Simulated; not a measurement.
# Ni (Fm-3m): ballistic conductance, part 4 of 4

Wanted: the ballistic conductance of Ni (Fm-3m) along low-index directions, as a figure of merit for narrow wires.

unnamed code; plane-wave DFT, PBE, PAW files, collinear spin; ballistic transport by layer matching (Landauer), zero bias.

So far. Step 6 (Current along the normal of (211)): The ballistic conductance of the lead is 1.8e15 S/m², 5.0 % over the 1.7e15 S/m² of the last finished run.

### Step 10. Transmission mesh of span 130 Å: output.transmission.kmesh = [62, 62]

This rung of the mesh ladder takes 62×62 points.

The input, input.yaml:

```yaml
crystal:
  lattice:
    - [2.4918442969, 0.0, 0.0]
    - [-1.2459221485, 2.1580004634, 0.0]
    - [0.0, 0.0, 6.1037470459]
  atoms:
    - { symbol: Ni, position: [0.0, 0.0, 0.0], spin: 1.0 }
    - { symbol: Ni, position: [0.3333333333, 0.6666666667, 0.3333333333], spin: 1.0 }
    - { symbol: Ni, position: [0.6666666667, 0.3333333333, 0.6666666667], spin: 1.0 }
magnetization:
  spin_polarized: true
hamiltonian:
  xc: pbe
scf:
  occupations: { method: fermi_dirac, width: 0.05 }
kpoints:
  mp_grid: { grid: [18, 18, 7] }
output:
  transmission:
    leads: [[0, 0]]
    kmesh: [62, 62]
    e_range: [-0.27, 0.27]
    de: 0.036
```

On the command line:

```sh
$ dft run input.yaml --threads 4 --pin off --max-ram 14336MiB --backend cpu --events-out ev --progress --plain --runs-dir out
```

Numbers of over 12 decimals in the logs are rounded to 6 here.

Output:

```text
[...]
Crystal: 3 atoms, lattice volume = 32.822 Å³
Basis set: ecut = 420 eV, 603 PW (Γ)
Bands: 35, of which v1, the nominal top of the filled ones, is band 27 counted from 1 (26 counted from 0)
Symmetry: 36 space group operations
[...]
k-points: 229 of 2268
[...]
Starting moments: Σ|m| = 3 μB on 3 of 3 sites
[...]
SCF iter  12: F=-17519.184716 eV  HF=-17519.184716 eV  |F-HF|=1.22e-9  |Δ(HF+E_count)|=   3.94e-9  Δρ=2.05e-6 (↑7.82e-7 ↓2.05e-6)  dr2=1.49e-9  dr2_m=1.41e-10  M=1.899 μB ∫|m|=2.173 μB  ethr=1.84e-11  ⟨swp⟩=6.5  Hψ=47844  notcnv=0
SCF 1 converged in 12 iterations: F = -17519.184716 eV  dr2 = 1.49e-9
[...]
transmission: 568 of 5632 steps passed
transmission: 1128 of 5632 steps passed
[...]
transmission: 5632 of 5632 steps passed
SCF converged after 12 iterations
Magnetization: 1.8989 μB (27.9494 up, 26.0506 down)
Absolute magnetization: 2.1755 μB (∫|ρ↑−ρ↓|, with the PAW one-centre terms)
[...]
Per-site moments (μB) at R_I (Å): [(0.671865, 1.027886), (0.671865, 1.027886), (0.671865, 1.027886)]
Free energy (F): -17519.184716 eV
[...]
Internal energy: -17519.143288 eV  (E = F + TS)
E sigma→0 (E₀):  -17519.164002 eV
Entropy (-TS):   -0.041428 eV (-13.809 meV/atom)
Fermi energy:    18.059891 eV
[...]
--- Band table (eV; the first three rows and the last of 458) ---
  k-point 0 ↑: bands = [... 23 lower, 15.7616, 16.7899, 16.7899, 17.1073, 17.1073, 17.1073, 17.1073, 28.4254, ... 4 higher]
  k-point 1 ↑: bands = [... 23 lower, 16.1612, 16.7812, 16.7812, 16.9529, 16.9529, 17.2562, 17.2562, 26.4529, ... 4 higher]
  k-point 2 ↑: bands = [... 23 lower, 16.7601, 16.7601, 16.8266, 16.8266, 16.9386, 17.3717, 17.3717, 24.8043, ... 4 higher]
  k-point 228 ↓: bands = [... 23 lower, 17.1710, 18.1937, 18.1937, 18.1937, 23.1266, 23.1266, 23.1266, 24.8164, ... 4 higher]
--- Transmission ---
  basis      : 55 plane waves across, 8 finite elements along
  points     : 352, standing for a mesh of 62 x 62
[...]
crystal 0  : Ni3, at the sites [0, 0], period 6.1037 Å: whole cells are its period
[...]
filled         : 5.2 meV under the level at which it is neutral
    channels       : 6.391779e-1 up, 1.729969e0 down
[...]
slowest decay  : 0.0377 /Å at (0.4516, 0.0484)
```

Wall time 4.6 min (4 threads of Arm Neoverse V1, shared host); peak memory 0.67 GiB; 12 min of CPU time.

Numbers from this step:

```
free energy                                : -17519.1847 eV
energy at zero smearing                    : -17519.1640 eV
magnetization                              : 1.899 μB
absolute magnetization                     : 2.176 μB
site moments                               : 0.6719, 0.6719, 0.6719 μB
cell area                                  : 5.377 Å²
ballistic conductance of the lead          : 1.70e15 S/m²
estimated errors of the lead's conductance : 0, 0.5, 0.2 % (band edges, k-mesh, distance from neutral)
lead conductance per cell                  : 1.183 G₀
```

Per spin. Open channels, zone mean against energy, zero at the Fermi level:

```csv
energy (eV),lead up,lead down
-0.270,0.577,1.50
-0.234,0.605,1.51
-0.198,0.592,1.55
-0.162,0.599,1.54
-0.126,0.605,1.61
-0.090,0.624,1.63
-0.054,0.628,1.68
-0.018,0.630,1.74
0.018,0.639,1.73
0.054,0.649,1.77
0.090,0.661,1.85
0.126,0.664,1.85
0.162,0.664,1.62
0.198,0.677,1.37
0.234,0.678,1.20
0.270,0.691,1.13
```

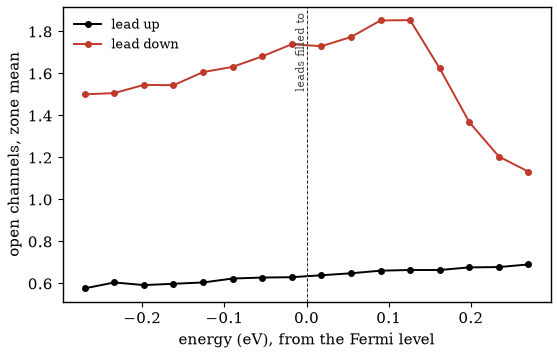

Open channels, zone mean, plotted against energy.

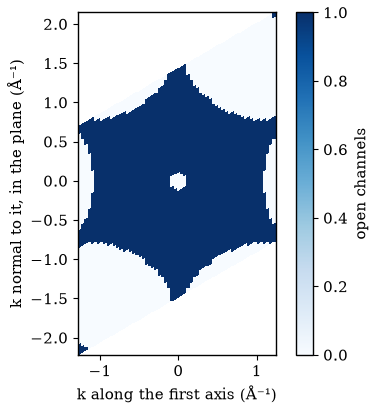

Open channels over k1 and k2. At -0.0180 eV from the Fermi level (the log's summary may quote the solved energy on the other side of it), spin up.

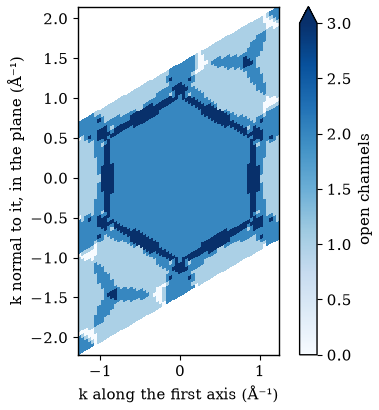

Open channels over k1 and k2. At -0.0180 eV from the Fermi level (the log's summary may quote the solved energy on the other side of it), spin down.

Spin up, k parallel (0, 0); listed up to 1.5 Å⁻¹. Table of Im kz of the slowest decaying states by energy, zero at the Fermi level:

```csv
energy (eV),decay 1 (Å⁻¹),decay 2 (Å⁻¹),decay 3 (Å⁻¹),decay 4 (Å⁻¹)
-0.270,0.0777,0.452,0.963,0.999
-0.234,0.0883,0.473,0.974,1.00
-0.198,0.0975,0.492,0.985,1.01
-0.162,0.106,0.510,0.995,1.01
-0.126,0.113,0.527,1.01,1.02
-0.090,0.120,0.543,1.01,1.02
-0.054,0.127,0.558,1.02,1.03
-0.018,0.133,0.573,1.03,1.03
0.018,0.138,0.587,1.04,1.04
0.054,0.143,0.601,1.04,1.05
0.090,0.148,0.614,1.04,1.06
0.126,0.153,0.626,1.05,1.07
0.162,0.157,0.638,1.05,1.08
0.198,0.162,0.650,1.06,1.08
0.234,0.166,0.661,1.06,1.09
0.270,0.170,0.672,1.06,1.10
```

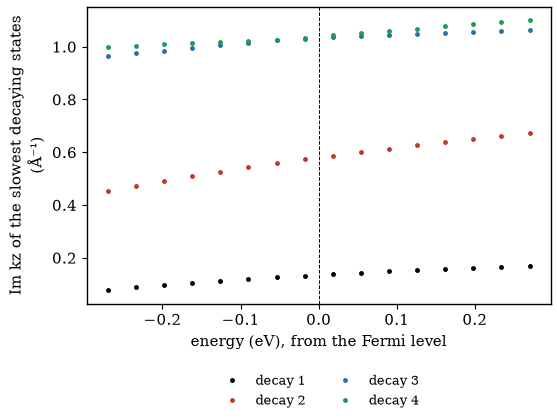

Im kz of the slowest decaying states, plotted against energy.

Spin down, k parallel (0, 0); listed up to 1.5 Å⁻¹. The Im kz of the slowest decaying states by energy, zero at the Fermi level:

```csv
energy (eV),decay 1 (Å⁻¹),decay 2 (Å⁻¹),decay 3 (Å⁻¹),decay 4 (Å⁻¹)
-0.270,0.107,0.684,0.844,-
-0.234,0.117,0.705,0.851,-
-0.198,0.125,0.725,0.858,-
-0.162,0.133,0.744,0.865,-
-0.126,0.140,0.762,0.872,-
-0.090,0.147,0.779,0.878,-
-0.054,0.153,0.796,0.885,-
-0.018,0.159,0.811,0.891,-
0.018,0.164,0.826,0.897,-
0.054,0.169,0.840,0.903,-
0.090,0.174,0.854,0.909,-
0.126,0.179,0.868,0.915,-
0.162,0.0430,0.183,0.880,0.921
0.198,0.152,0.187,0.893,0.926
0.234,0.191,0.209,0.905,0.932
0.270,0.195,0.253,0.917,0.937
```

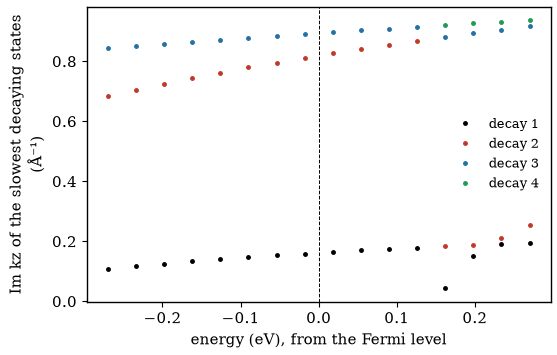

Im kz of the slowest decaying states against energy.

### Step 11. Conductance against the mesh

This step: plane-wave DFT, PBE, PAW files, collinear spin; ballistic transport by layer matching (Landauer), zero bias; conductance against the mesh across the current.

The ballistic conductance of the lead by span of the mesh:

```csv
span of the mesh (Å),ballistic conductance of the lead (S/m²)
20.0,1.7e15
40.0,1.7e15
80.0,1.7e15
130.0,1.7e15
```

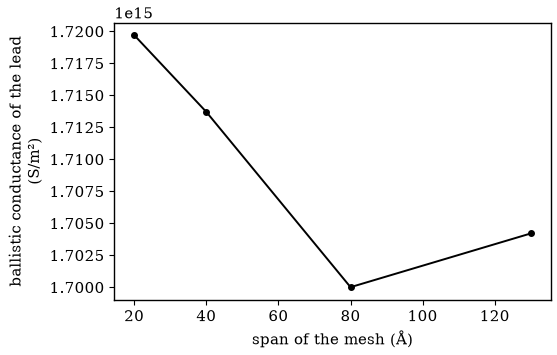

Ballistic conductance of the lead against span of the mesh.

### Step 12. What came out

```json
{"Sharvin conductance along the normal of (100)": "1.8e15 S/m²", "Sharvin conductance along the normal of (110)": "1.8e15 S/m²", "Sharvin conductance along the normal of (111)": "1.7e15 S/m²", "Sharvin conductance along the normal of (211)": "1.8e15 S/m²", "DOS at the Fermi level per atom": "1.69 states/eV an atom", "r.m.s. Fermi speed": "3.5e5 m/s", "resistivity × relaxation time": "1.0e-21 Ω m s"}
```

In words: Ni (Fm-3m) conducts ballistically at 1.7 to 1.8×10¹⁵ S/m², above copper's free-electron value, G0 k_F²/4π = 1.14×10¹⁵ S/m² for k_F = 1.36 Å⁻¹. The mean over these directions is 1.8×10¹⁵ S/m²; for a spherical Fermi surface 3/(4 G/A) would give ρλ = 4.2×10⁻¹⁶ Ω m², and narrow wires want a small ρλ. The best direction conducts 7.3 % more than the worst, well beyond the error estimate of up to 1.7 % for each. Along the first direction spin up carries 27 % of the channels, in the thermal mean. This Fermi surface has several sheets, so the spherical formula is a guide alone. With the measured resistivity, 7.2 µΩ cm at 300 K (CRC Handbook of Chemistry and Physics, 84th ed., 2003, Electrical Resistivity of Pure Metals), ρτ gives a relaxation time of 14 fs and a mean free path near 4.8 nm. A ballistic conductance counts channels; it says nothing of how often electrons scatter. One magnetic start was tried, and the two spins conduct in parallel without mixing.

[Logs are printed without paths, hosts, clocks, repeated set-up lines and the standing remarks that a program may print on its own settings, such as how far it seeks lower states.]

[Hosts, paths, dates, database ids (printed as entryN), source tags and the programs' standing remarks are cut or masked in the printed files.]
